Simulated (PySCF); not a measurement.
F$_{2}$GeH$_{4}$P$_{2}$ (SMILES FP(F)[PH][GeH3])

Input

```
{"job": {"kind": "uv", "xc": "B3LYP", "basis": "def2-SVPD", "ip": true}, "charge": 0, "multiplicity": 1}
F      3.105827     0.251292     0.869398
P      1.570850     0.074903     1.332819
F      1.387219    -1.473355     0.884133
P      0.589266     0.986039    -0.457232
Ge    -1.355359    -0.286397    -0.231388
H      0.083086     2.071934     0.325593
H     -2.498014     0.556266    -0.820062
H     -1.161313    -1.573280    -1.040915
H     -1.659468    -0.623491     1.240103
```

Run with:

```sh
OMP_NUM_THREADS=1 python probes_run.py task.json out
```

Geometry: PBE0-D3(BJ)/def2-SVP.

All numbers below come from B3LYP/def2-SVPD, SCF density, gas phase in PySCF 2.14.0.

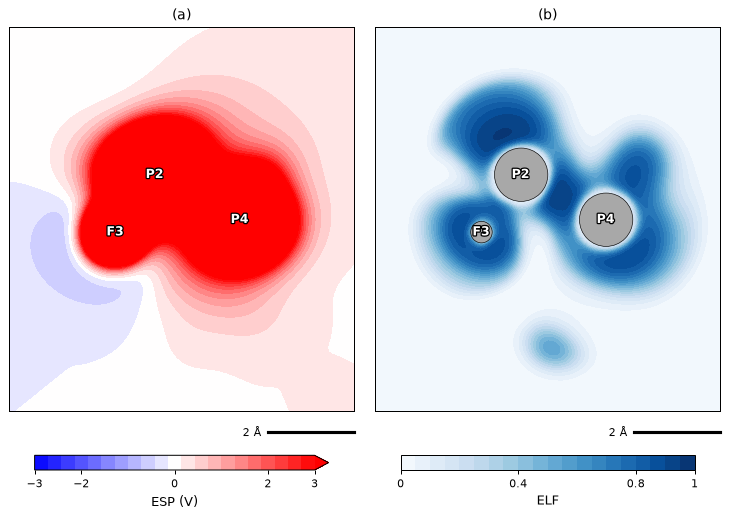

Figure 1. (a) molecular electrostatic potential; (b) electron localisation function on the plane of atoms F3, P2 and P4. Grey discs cover the atomic cores in the ELF map.

What does the map show?

Answer.
- Atoms in the plane: P and F.
- P–F (1.62 Å): the ELF peaks at about 0.85 in the valence shell of F, 0.6 Å from its nucleus, and is about 0.60 at the midpoint.
- P–P (2.24 Å): the ELF peaks at about 0.95 between the atoms (a shared electron pair).
- The ELF also peaks beside F3 and P2, away from the bonds: lone-pair regions.
- In this plane, outside the dense part of the molecule, the potential is most negative (−0.6 V) near F3.

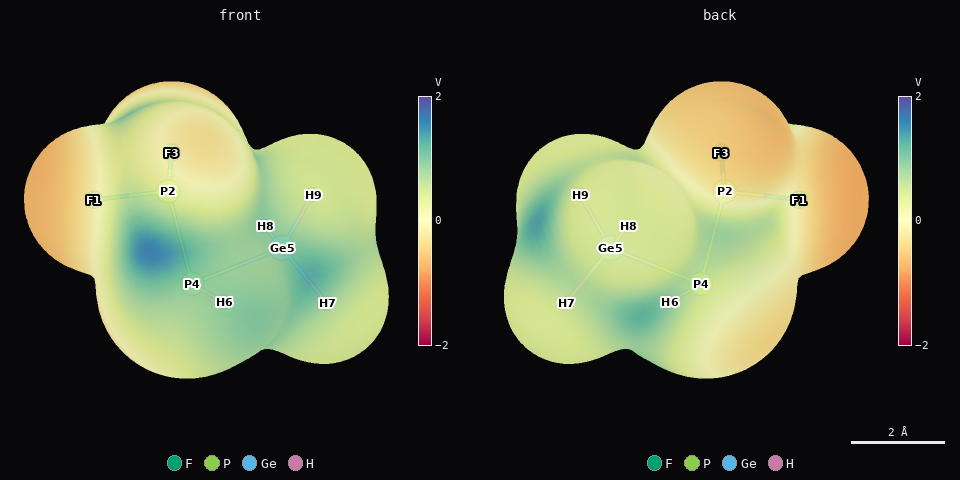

Figure 2. The electrostatic potential painted on the density surface at 0.002 e/bohr³, seen from the front and from behind; red is negative and blue positive.

Which sites attract a positive test charge, and which a negative one?

Answer. A positive charge is drawn to the negative regions and a negative charge to the positive ones. The most negative region (about −0.7 V) lies over F1, the most positive (about +1.6 V) over P2.

How polar is the molecule by this calculation?

Answer. Its dipole moment is 2.18 D.

Run time: the TDDFT B3LYP/def2-SVPD run behind this (9 atoms in its input) needed 73 s of wall time on one thread of Intel Xeon Platinum 8488C, with a peak memory of 0.75 GiB. The host was shared, so the time is rough.
